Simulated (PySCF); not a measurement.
# C4H7FNSi (doublet): what the fields show

The calculation's input:

```
{"job": {"kind": "epr", "basis": "pcH-1"}, "charge": 0, "multiplicity": 2}
C      1.775057     1.163548     0.449530
Si     1.185397    -0.571411     0.356462
F      2.345344    -1.464119    -0.334417
C     -0.344431    -0.790400    -0.773952
C     -1.653062    -0.323983    -0.127655
C     -1.620865     1.084007     0.164397
N     -1.579215     2.204902     0.386730
H      2.788835     1.433016     0.210878
H      1.138370     1.976810     0.746998
H      0.944882    -1.244849     1.632494
H     -0.449327    -1.845505    -1.033122
H     -0.199153    -0.249630    -1.710815
H     -1.832170    -0.863202     0.807116
H     -2.500341    -0.509657    -0.796812
```

Command:

```sh
OMP_NUM_THREADS=1 python probes_run.py task.json out
```

Geometry: GFN2-xTB.

Level of theory: UKS B3LYP, pcH-1 on C F H N Si, non-relativistic, mean-field spin-orbit, GIAO in PySCF 2.14.0, density-fitted response routines.

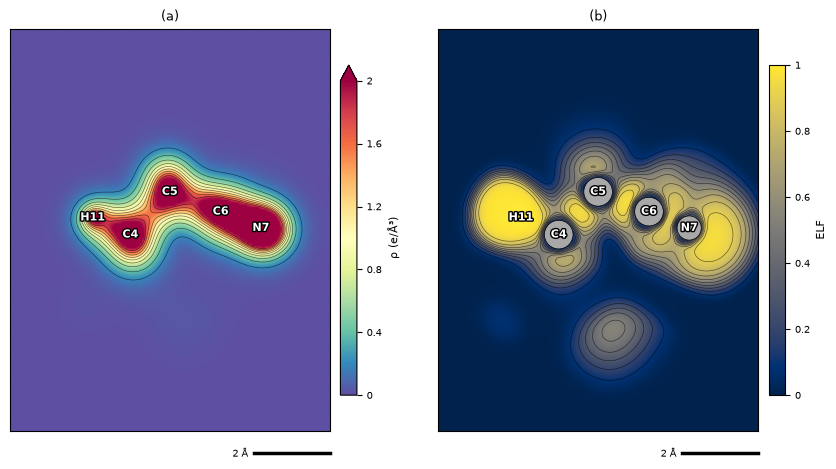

Figure 1. (a) electron density; (b) ELF on the plane of atoms C4, C5 and C6. Grey discs cover the atomic cores in the ELF map.

What does the map show?

- Atoms in the plane: C, N and H.
- C–N (1.14 Å): the density is about 3.6 e/Å³ at the midpoint; the ELF peaks at about 0.85 between the atoms (a multiple bond).
- C–C (1.44 Å): ρ is about 1.9 e/Å³ halfway; the ELF peaks at about 0.95 between the atoms: localised, covalent bonding.
- C–H (1.09 Å): the density is about 2 e/Å³ at the midpoint; the ELF climbs to about 1 towards the hydrogen, as it does in any bond to H: an ordinary covalent bond to hydrogen.
- C–C (1.53 Å): ρ at the midpoint is about 1.6 e/Å³; the ELF peaks at about 0.95 between the atoms: a shared electron pair.
- The ELF also peaks beside N7, away from the bonds: non-bonding electrons, paired or unpaired.

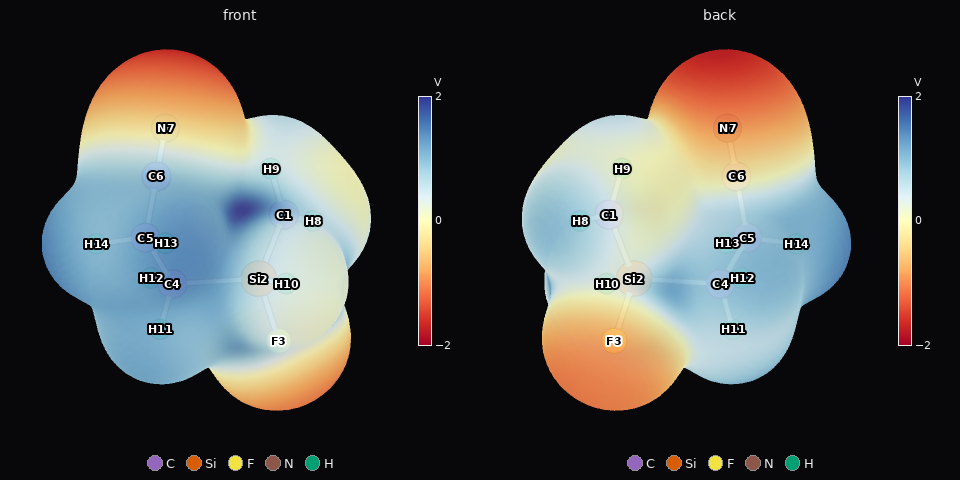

Figure 2. The molecular electrostatic potential painted on the density surface at 0.002 e/bohr³, seen from the front and from behind; the colour scale runs from red (negative) to blue (positive).

Which sites attract a positive test charge, and which a negative one?

A positive charge is drawn to the negative regions and a negative charge to the positive ones. The most negative region (about −1.7 V) lies over N7, the most positive (about +1.7 V) over Si2. N7 is a likely acceptor of a hydrogen bond.

The PySCF run behind this (14 atoms in its input) needed 50 s on one thread of Arm Neoverse V2, with a peak memory of 0.93 GiB. The host was shared, so the time is rough.
